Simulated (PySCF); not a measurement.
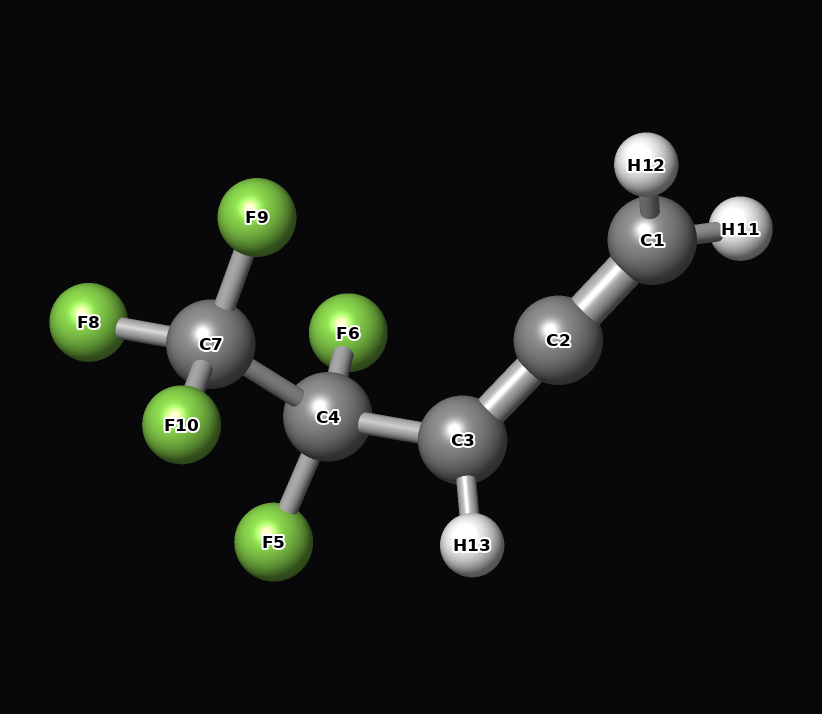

The thickness of each stick grows with its Mayer bond order. The geometry was computed by an optimisation with GFN2-xTB. No frequency run is at hand to confirm it as a minimum. Computed with PBE0/pcSseg-1 (PySCF 2.14.0).

Question. Which bond has the highest Mayer bond order?

Answer. C1–C2, 2.10, at a length of 1.288 Å.

List the Mayer bond orders of C1–C2, C1–H11, C1–H12, C2–C3, C3–C4, C3–H13, C4–F5, C4–F6, C4–C7, C7–F8, C7–F9, C7–F10.

```
  bond  Mayer order  length (Å)
 C1–C2         2.10       1.288
C1–H11         0.90       1.077
C1–H12         0.90       1.077
 C2–C3         1.81       1.300
 C3–C4         1.04       1.502
C3–H13         0.91       1.079
 C4–F5         0.94       1.354
 C4–F6         0.98       1.356
 C4–C7         0.90       1.556
 C7–F8         1.03       1.329
 C7–F9         1.01       1.336
C7–F10         1.01       1.336
```

Cost: the PBE0/pcSseg-1 NMR shielding run behind this (13 atoms in its input) took 34 s on one thread (processor not recorded).
